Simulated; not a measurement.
Molecular dynamics of SiH3Cl3O (part 1 of 3)

System: SiH3Cl3O.
Method: UKS PBE-D4/def2-SVP.

It belongs to a series of runs on one base structure; here: dynamics from the highest image of the converged band. Figures and captions count atoms from 1; the log counts them from 0 in places.

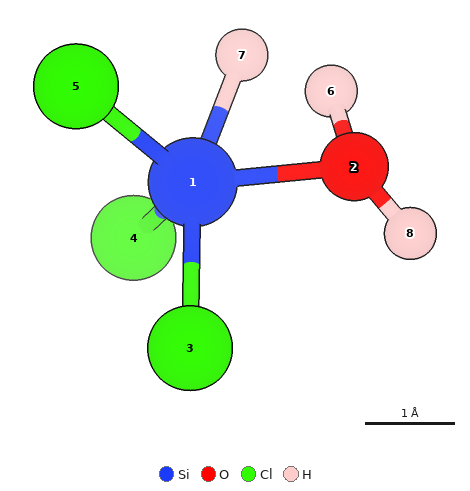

Fig. 1: The starting structure (ball-and-stick view, seen at a tilt; atoms are numbered from 1 in the order of the input). Bond lengths as drawn: Cl–Si 2.07 to 2.12 Å, H–O 0.98 to 1.16 Å, H–Si 1.70 Å and O–Si 1.85 Å.

Results in brief

| quantity | value |
| --- | --- |
| outcome | finished |
| mean temperature over the second half | 1714 K |
| trajectory | 200 steps, 100 fs |
| ensemble | nve |
| temperature in the input | 300.0 K |
| time step | 0.5 fs |
| potential energy (last step) | −47508.0815 eV |
| mean-field energy (last step) | −47507.8426 eV |
| largest force (length of the vector) (last step) | 2.507 eV/Å |
| hardware | 4 threads of Arm Neoverse N1, 16 GiB of memory available, shared host |
| wall time | 8.1 min (CPU time 31 min) |
| peak memory | 0.2 GiB |

Notes

So short a trajectory is not equilibrated.

Input file
```yaml
crystal:
  periodic: [false, false, false]
  atoms:
    - { symbol: Si, position_ang: [-0.538079, 0.119617, 0.036209] }
    - { symbol: O, position_ang: [1.12291, -0.668046, -0.205849] }
    - { symbol: Cl, position_ang: [-1.188152, -0.591818, -1.848427] }
    - { symbol: Cl, position_ang: [-0.777372, 2.163057, -0.29089] }
    - { symbol: Cl, position_ang: [-1.897823, -0.828685, 1.282757] }
    - { symbol: H, position_ang: [1.239691, 0.00075, 0.731922] }
    - { symbol: H, position_ang: [0.447925, 0.489637, 1.365261] }
    - { symbol: H, position_ang: [1.590899, -0.684511, -1.070884] }
magnetization:
  spin_polarized: true
basis:
  gaussian: { orbitals: def2-SVP }
hamiltonian:
  xc: pbe
  dispersion: d4
md:
  timestep: 0.5
  n_steps: 200
  ensemble: nve
  temperature: 300.0
  initial_velocities: maxwell_boltzmann
  seed: 8674
```

Command:
```bash
dft run input.yaml --threads 4 --pin off --max-ram 5120MiB --backend cpu --events-out ev --progress --plain --runs-dir out
```

Log
```
Engine: dft, aarch64-unknown-linux-gnu
Functional definition: PBE
  parameter kappa = 0.804
  parameter beta = 0.06672455060314922
  exchange = pbe_x(kappa = kappa, mu = beta*pi^2/3)
  correlation = pbe_c(beta = beta)
1098 factors; their error is unknown
mean field evaluation 1: about -47502.6606 eV, gradient 3.3e1 eV
mean field evaluation 2: about -47486.0644 eV, gradient 7.3e1 eV
mean field evaluation 4: about -47506.5187 eV, gradient 2.5e0 eV
mean field evaluation 8: about -47506.5565 eV, gradient 4.9e-2 eV
mean field evaluation 16: about -47506.4831 eV, gradient 6.4e-5 eV
mean field -47506.48308808 eV, -1745.8310524362 hartree, gradient 6.4e-5 eV, S^2 0.000000; 0 other end points of the search recorded, 0 dependent functions left out
the calculation of the forces begins
reference -47506.48311684 eV, -1745.8310534932 hartree; 38, 38 occupied and 63, 63 virtual orbitals, 1098 factors
md step     0: t =     0.00 fs  T =   300.0 K  F+E_penalty+E_count = -47506.75682421 eV  E_kin = 0.232668 eV  conserved = -47506.52415621 eV  (27 SCF iters)
these checks for a lower state are left out or cut short: starts, cluster_reference, orbital_swaps, neighbouring_geometries, increment
1098 factors; their error is unknown
mean field -47506.48235957 eV, -1745.8310256638 hartree, gradient 6.0e-6 eV, S^2 0.000000; 0 other end points of the search recorded, 0 dependent functions left out
the calculation of the forces begins
reference -47506.48238834 eV, -1745.8310267212 hartree; 38, 38 occupied and 63, 63 virtual orbitals, 1098 factors
md step     1: t =     0.50 fs  T =   299.5 K  F+E_penalty+E_count = -47506.75640713 eV  E_kin = 0.232268 eV  conserved = -47506.52413942 eV  (31 SCF iters, 3 dispersion substeps)
[... from here on the SCF iterations and repeated set-up lines of each step are left out, up to the last step ...]
md step     2: t =     1.00 fs  T =   298.2 K  F+E_penalty+E_count = -47506.75539480 eV  E_kin = 0.231294 eV  conserved = -47506.52410043 eV  (32 SCF iters, 3 dispersion substeps)
md step     3: t =     1.50 fs  T =   297.0 K  F+E_penalty+E_count = -47506.75439358 eV  E_kin = 0.230339 eV  conserved = -47506.52405466 eV  (31 SCF iters, 3 dispersion substeps)
md step     4: t =     2.00 fs  T =   296.7 K  F+E_penalty+E_count = -47506.75412253 eV  E_kin = 0.230105 eV  conserved = -47506.52401771 eV  (31 SCF iters, 3 dispersion substeps)
md step     5: t =     2.50 fs  T =   298.1 K  F+E_penalty+E_count = -47506.75516562 eV  E_kin = 0.231165 eV  conserved = -47506.52400026 eV  (31 SCF iters, 3 dispersion substeps)
md step     6: t =     3.00 fs  T =   301.5 K  F+E_penalty+E_count = -47506.75780194 eV  E_kin = 0.233797 eV  conserved = -47506.52400542 eV  (31 SCF iters, 3 dispersion substeps)
md step     7: t =     3.50 fs  T =   306.8 K  F+E_penalty+E_count = -47506.76196192 eV  E_kin = 0.237935 eV  conserved = -47506.52402696 eV  (31 SCF iters, 3 dispersion substeps)
md step     8: t =     4.00 fs  T =   313.7 K  F+E_penalty+E_count = -47506.76732435 eV  E_kin = 0.243273 eV  conserved = -47506.52405176 eV  (31 SCF iters, 3 dispersion substeps)
md step     9: t =     4.50 fs  T =   321.7 K  F+E_penalty+E_count = -47506.77352430 eV  E_kin = 0.249460 eV  conserved = -47506.52406384 eV  (31 SCF iters, 3 dispersion substeps)
md step    10: t =     5.00 fs  T =   330.5 K  F+E_penalty+E_count = -47506.78040487 eV  E_kin = 0.256354 eV  conserved = -47506.52405137 eV  (30 SCF iters, 3 dispersion substeps)
md step    11: t =     5.50 fs  T =   340.7 K  F+E_penalty+E_count = -47506.78820880 eV  E_kin = 0.264195 eV  conserved = -47506.52401366 eV  (30 SCF iters, 3 dispersion substeps)
md step    12: t =     6.00 fs  T =   352.8 K  F+E_penalty+E_count = -47506.79760684 eV  E_kin = 0.273642 eV  conserved = -47506.52396466 eV  (31 SCF iters, 3 dispersion substeps)
md step    13: t =     6.50 fs  T =   368.2 K  F+E_penalty+E_count = -47506.80951138 eV  E_kin = 0.285581 eV  conserved = -47506.52393064 eV  (30 SCF iters, 3 dispersion substeps)
md step    14: t =     7.00 fs  T =   387.8 K  F+E_penalty+E_count = -47506.82470621 eV  E_kin = 0.300770 eV  conserved = -47506.52393641 eV  (30 SCF iters, 3 dispersion substeps)
md step    15: t =     7.50 fs  T =   411.9 K  F+E_penalty+E_count = -47506.84344277 eV  E_kin = 0.319453 eV  conserved = -47506.52398992 eV  (30 SCF iters, 3 dispersion substeps)
md step    16: t =     8.00 fs  T =   439.9 K  F+E_penalty+E_count = -47506.86526554 eV  E_kin = 0.341194 eV  conserved = -47506.52407131 eV  (29 SCF iters, 3 dispersion substeps)
md step    17: t =     8.50 fs  T =   470.8 K  F+E_penalty+E_count = -47506.88930035 eV  E_kin = 0.365162 eV  conserved = -47506.52413857 eV  (29 SCF iters, 3 dispersion substeps)
md step    18: t =     9.00 fs  T =   503.9 K  F+E_penalty+E_count = -47506.91492127 eV  E_kin = 0.390774 eV  conserved = -47506.52414744 eV  (30 SCF iters, 3 dispersion substeps)
md step    19: t =     9.50 fs  T =   539.4 K  F+E_penalty+E_count = -47506.94241625 eV  E_kin = 0.418337 eV  conserved = -47506.52407919 eV  (28 SCF iters, 3 dispersion substeps)
md step    20: t =    10.00 fs  T =   579.3 K  F+E_penalty+E_count = -47506.97321978 eV  E_kin = 0.449260 eV  conserved = -47506.52396014 eV  (28 SCF iters, 3 dispersion substeps)
md step    21: t =    10.50 fs  T =   626.1 K  F+E_penalty+E_count = -47507.00944392 eV  E_kin = 0.485583 eV  conserved = -47506.52386048 eV  (29 SCF iters, 3 dispersion substeps)
md step    22: t =    11.00 fs  T =   682.0 K  F+E_penalty+E_count = -47507.05278520 eV  E_kin = 0.528928 eV  conserved = -47506.52385689 eV  (29 SCF iters, 3 dispersion substeps)
md step    23: t =    11.50 fs  T =   747.1 K  F+E_penalty+E_count = -47507.10338200 eV  E_kin = 0.579403 eV  conserved = -47506.52397876 eV  (28 SCF iters, 3 dispersion substeps)
md step    24: t =    12.00 fs  T =   819.1 K  F+E_penalty+E_count = -47507.15941559 eV  E_kin = 0.635236 eV  conserved = -47506.52417962 eV  (28 SCF iters, 3 dispersion substeps)
md step    25: t =    12.50 fs  T =   894.1 K  F+E_penalty+E_count = -47507.21783113 eV  E_kin = 0.693462 eV  conserved = -47506.52436864 eV  (30 SCF iters, 3 dispersion substeps)
md step    26: t =    13.00 fs  T =   968.7 K  F+E_penalty+E_count = -47507.27571904 eV  E_kin = 0.751252 eV  conserved = -47506.52446734 eV  (31 SCF iters, 3 dispersion substeps)
md step    27: t =    13.50 fs  T =  1040.6 K  F+E_penalty+E_count = -47507.33147172 eV  E_kin = 0.807020 eV  conserved = -47506.52445164 eV  (31 SCF iters, 3 dispersion substeps)
md step    28: t =    14.00 fs  T =  1109.9 K  F+E_penalty+E_count = -47507.38511059 eV  E_kin = 0.860759 eV  conserved = -47506.52435150 eV  (29 SCF iters, 3 dispersion substeps)
md step    29: t =    14.50 fs  T =  1178.0 K  F+E_penalty+E_count = -47507.43782534 eV  E_kin = 0.913598 eV  conserved = -47506.52422729 eV  (30 SCF iters, 3 dispersion substeps)
md step    30: t =    15.00 fs  T =  1246.8 K  F+E_penalty+E_count = -47507.49114628 eV  E_kin = 0.967002 eV  conserved = -47506.52414408 eV  (30 SCF iters, 3 dispersion substeps)
md step    31: t =    15.50 fs  T =  1317.7 K  F+E_penalty+E_count = -47507.54610989 eV  E_kin = 1.021953 eV  conserved = -47506.52415704 eV  (30 SCF iters, 3 dispersion substeps)
md step    32: t =    16.00 fs  T =  1390.2 K  F+E_penalty+E_count = -47507.60251735 eV  E_kin = 1.078220 eV  conserved = -47506.52429712 eV  (29 SCF iters, 3 dispersion substeps)
md step    33: t =    16.50 fs  T =  1462.0 K  F+E_penalty+E_count = -47507.65842396 eV  E_kin = 1.133878 eV  conserved = -47506.52454639 eV  (29 SCF iters, 3 dispersion substeps)
md step    34: t =    17.00 fs  T =  1528.6 K  F+E_penalty+E_count = -47507.71032250 eV  E_kin = 1.185507 eV  conserved = -47506.52481585 eV  (28 SCF iters, 3 dispersion substeps)
md step    35: t =    17.50 fs  T =  1585.3 K  F+E_penalty+E_count = -47507.75446217 eV  E_kin = 1.229491 eV  conserved = -47506.52497083 eV  (29 SCF iters, 3 dispersion substeps)
md step    36: t =    18.00 fs  T =  1629.8 K  F+E_penalty+E_count = -47507.78891232 eV  E_kin = 1.264005 eV  conserved = -47506.52490735 eV  (28 SCF iters, 3 dispersion substeps)
md step    37: t =    18.50 fs  T =  1663.8 K  F+E_penalty+E_count = -47507.81504328 eV  E_kin = 1.290385 eV  conserved = -47506.52465808 eV  (31 SCF iters, 3 dispersion substeps)
md step    38: t =    19.00 fs  T =  1692.3 K  F+E_penalty+E_count = -47507.83690413 eV  E_kin = 1.312488 eV  conserved = -47506.52441594 eV  (29 SCF iters, 3 dispersion substeps)
md step    39: t =    19.50 fs  T =  1719.9 K  F+E_penalty+E_count = -47507.85830019 eV  E_kin = 1.333909 eV  conserved = -47506.52439082 eV  (29 SCF iters, 3 dispersion substeps)
md step    40: t =    20.00 fs  T =  1747.2 K  F+E_penalty+E_count = -47507.87970430 eV  E_kin = 1.355092 eV  conserved = -47506.52461190 eV  (30 SCF iters, 3 dispersion substeps)
md step    41: t =    20.50 fs  T =  1770.3 K  F+E_penalty+E_count = -47507.89783856 eV  E_kin = 1.372937 eV  conserved = -47506.52490184 eV  (30 SCF iters, 3 dispersion substeps)
md step    42: t =    21.00 fs  T =  1783.5 K  F+E_penalty+E_count = -47507.90828488 eV  E_kin = 1.383229 eV  conserved = -47506.52505579 eV  (30 SCF iters, 3 dispersion substeps)
md step    43: t =    21.50 fs  T =  1784.0 K  F+E_penalty+E_count = -47507.90860582 eV  E_kin = 1.383607 eV  conserved = -47506.52499834 eV  (29 SCF iters, 3 dispersion substeps)
md step    44: t =    22.00 fs  T =  1772.7 K  F+E_penalty+E_count = -47507.89960421 eV  E_kin = 1.374813 eV  conserved = -47506.52479077 eV  (28 SCF iters, 3 dispersion substeps)
md step    45: t =    22.50 fs  T =  1753.5 K  F+E_penalty+E_count = -47507.88448763 eV  E_kin = 1.359945 eV  conserved = -47506.52454248 eV  (29 SCF iters, 3 dispersion substeps)
md step    46: t =    23.00 fs  T =  1731.4 K  F+E_penalty+E_count = -47507.86715769 eV  E_kin = 1.342814 eV  conserved = -47506.52434334 eV  (28 SCF iters, 3 dispersion substeps)
md step    47: t =    23.50 fs  T =  1710.4 K  F+E_penalty+E_count = -47507.85076650 eV  E_kin = 1.326524 eV  conserved = -47506.52424243 eV  (29 SCF iters, 3 dispersion substeps)
md step    48: t =    24.00 fs  T =  1692.6 K  F+E_penalty+E_count = -47507.83693774 eV  E_kin = 1.312686 eV  conserved = -47506.52425167 eV  (29 SCF iters, 3 dispersion substeps)
md step    49: t =    24.50 fs  T =  1677.8 K  F+E_penalty+E_count = -47507.82556851 eV  E_kin = 1.301227 eV  conserved = -47506.52434167 eV  (29 SCF iters, 3 dispersion substeps)
md step    50: t =    25.00 fs  T =  1664.4 K  F+E_penalty+E_count = -47507.81529484 eV  E_kin = 1.290865 eV  conserved = -47506.52442973 eV  (29 SCF iters, 3 dispersion substeps)
md step    51: t =    25.50 fs  T =  1651.0 K  F+E_penalty+E_count = -47507.80482252 eV  E_kin = 1.280421 eV  conserved = -47506.52440136 eV  (29 SCF iters, 3 dispersion substeps)
md step    52: t =    26.00 fs  T =  1638.2 K  F+E_penalty+E_count = -47507.79470790 eV  E_kin = 1.270519 eV  conserved = -47506.52418940 eV  (29 SCF iters, 3 dispersion substeps)
md step    53: t =    26.50 fs  T =  1630.3 K  F+E_penalty+E_count = -47507.78829845 eV  E_kin = 1.264427 eV  conserved = -47506.52387125 eV  (29 SCF iters, 3 dispersion substeps)
md step    54: t =    27.00 fs  T =  1633.4 K  F+E_penalty+E_count = -47507.79047703 eV  E_kin = 1.266819 eV  conserved = -47506.52365830 eV  (29 SCF iters, 3 dispersion substeps)
md step    55: t =    27.50 fs  T =  1651.4 K  F+E_penalty+E_count = -47507.80449456 eV  E_kin = 1.280773 eV  conserved = -47506.52372120 eV  (29 SCF iters, 3 dispersion substeps)
md step    56: t =    28.00 fs  T =  1683.3 K  F+E_penalty+E_count = -47507.82948223 eV  E_kin = 1.305471 eV  conserved = -47506.52401081 eV  (30 SCF iters, 3 dispersion substeps)
md step    57: t =    28.50 fs  T =  1723.7 K  F+E_penalty+E_count = -47507.86116952 eV  E_kin = 1.336865 eV  conserved = -47506.52430460 eV  (30 SCF iters, 3 dispersion substeps)
md step    58: t =    29.00 fs  T =  1767.4 K  F+E_penalty+E_count = -47507.89515851 eV  E_kin = 1.370742 eV  conserved = -47506.52441670 eV  (30 SCF iters, 3 dispersion substeps)
md step    59: t =    29.50 fs  T =  1812.1 K  F+E_penalty+E_count = -47507.92972599 eV  E_kin = 1.405396 eV  conserved = -47506.52432998 eV  (31 SCF iters, 3 dispersion substeps)
md step    60: t =    30.00 fs  T =  1859.3 K  F+E_penalty+E_count = -47507.96617653 eV  E_kin = 1.442024 eV  conserved = -47506.52415295 eV  (30 SCF iters, 3 dispersion substeps)
md step    61: t =    30.50 fs  T =  1912.4 K  F+E_penalty+E_count = -47508.00721661 eV  E_kin = 1.483199 eV  conserved = -47506.52401717 eV  (27 SCF iters, 3 dispersion substeps)
md step    62: t =    31.00 fs  T =  1973.9 K  F+E_penalty+E_count = -47508.05488873 eV  E_kin = 1.530879 eV  conserved = -47506.52400992 eV  (27 SCF iters, 3 dispersion substeps)
md step    63: t =    31.50 fs  T =  2043.7 K  F+E_penalty+E_count = -47508.10918975 eV  E_kin = 1.585030 eV  conserved = -47506.52415973 eV  (27 SCF iters, 3 dispersion substeps)
md step    64: t =    32.00 fs  T =  2118.7 K  F+E_penalty+E_count = -47508.16763603 eV  E_kin = 1.643197 eV  conserved = -47506.52443893 eV  (27 SCF iters, 3 dispersion substeps)
md step    65: t =    32.50 fs  T =  2193.2 K  F+E_penalty+E_count = -47508.22568847 eV  E_kin = 1.700925 eV  conserved = -47506.52476345 eV  (27 SCF iters, 3 dispersion substeps)
md step    66: t =    33.00 fs  T =  2260.4 K  F+E_penalty+E_count = -47508.27807873 eV  E_kin = 1.753078 eV  conserved = -47506.52500082 eV  (27 SCF iters, 3 dispersion substeps)
md step    67: t =    33.50 fs  T =  2315.6 K  F+E_penalty+E_count = -47508.32090790 eV  E_kin = 1.795885 eV  conserved = -47506.52502272 eV  (27 SCF iters, 3 dispersion substeps)
md step    68: t =    34.00 fs  T =  2358.1 K  F+E_penalty+E_count = -47508.35361973 eV  E_kin = 1.828816 eV  conserved = -47506.52480333 eV  (27 SCF iters, 3 dispersion substeps)
md step    69: t =    34.50 fs  T =  2391.6 K  F+E_penalty+E_count = -47508.37931499 eV  E_kin = 1.854820 eV  conserved = -47506.52449466 eV  (29 SCF iters, 3 dispersion substeps)
md step    70: t =    35.00 fs  T =  2421.6 K  F+E_penalty+E_count = -47508.40242750 eV  E_kin = 1.878080 eV  conserved = -47506.52434728 eV  (29 SCF iters, 3 dispersion substeps)
md step    71: t =    35.50 fs  T =  2450.5 K  F+E_penalty+E_count = -47508.42502943 eV  E_kin = 1.900538 eV  conserved = -47506.52449108 eV  (29 SCF iters, 3 dispersion substeps)
md step    72: t =    36.00 fs  T =  2475.8 K  F+E_penalty+E_count = -47508.44495175 eV  E_kin = 1.920149 eV  conserved = -47506.52480275 eV  (29 SCF iters, 3 dispersion substeps)
md step    73: t =    36.50 fs  T =  2491.8 K  F+E_penalty+E_count = -47508.45756561 eV  E_kin = 1.932532 eV  conserved = -47506.52503404 eV  (29 SCF iters, 3 dispersion substeps)
md step    74: t =    37.00 fs  T =  2494.2 K  F+E_penalty+E_count = -47508.45944028 eV  E_kin = 1.934409 eV  conserved = -47506.52503133 eV  (27 SCF iters, 3 dispersion substeps)
md step    75: t =    37.50 fs  T =  2483.2 K  F+E_penalty+E_count = -47508.45068823 eV  E_kin = 1.925871 eV  conserved = -47506.52481746 eV  (26 SCF iters, 3 dispersion substeps)
md step    76: t =    38.00 fs  T =  2463.0 K  F+E_penalty+E_count = -47508.43469761 eV  E_kin = 1.910179 eV  conserved = -47506.52451890 eV  (27 SCF iters, 3 dispersion substeps)
md step    77: t =    38.50 fs  T =  2439.4 K  F+E_penalty+E_count = -47508.41619469 eV  E_kin = 1.891925 eV  conserved = -47506.52426955 eV  (28 SCF iters, 3 dispersion substeps)
md step    78: t =    39.00 fs  T =  2417.6 K  F+E_penalty+E_count = -47508.39913079 eV  E_kin = 1.874974 eV  conserved = -47506.52415703 eV  (27 SCF iters, 3 dispersion substeps)
md step    79: t =    39.50 fs  T =  2399.7 K  F+E_penalty+E_count = -47508.38528967 eV  E_kin = 1.861080 eV  conserved = -47506.52421006 eV  (28 SCF iters, 3 dispersion substeps)
md step    80: t =    40.00 fs  T =  2384.6 K  F+E_penalty+E_count = -47508.37382652 eV  E_kin = 1.849430 eV  conserved = -47506.52439626 eV  (27 SCF iters, 3 dispersion substeps)
md step    81: t =    40.50 fs  T =  2368.8 K  F+E_penalty+E_count = -47508.36177871 eV  E_kin = 1.837160 eV  conserved = -47506.52461863 eV  (27 SCF iters, 3 dispersion substeps)
md step    82: t =    41.00 fs  T =  2347.8 K  F+E_penalty+E_count = -47508.34561626 eV  E_kin = 1.820882 eV  conserved = -47506.52473397 eV  (30 SCF iters, 3 dispersion substeps)
md step    83: t =    41.50 fs  T =  2319.4 K  F+E_penalty+E_count = -47508.32348458 eV  E_kin = 1.798859 eV  conserved = -47506.52462530 eV  (26 SCF iters, 3 dispersion substeps)
```
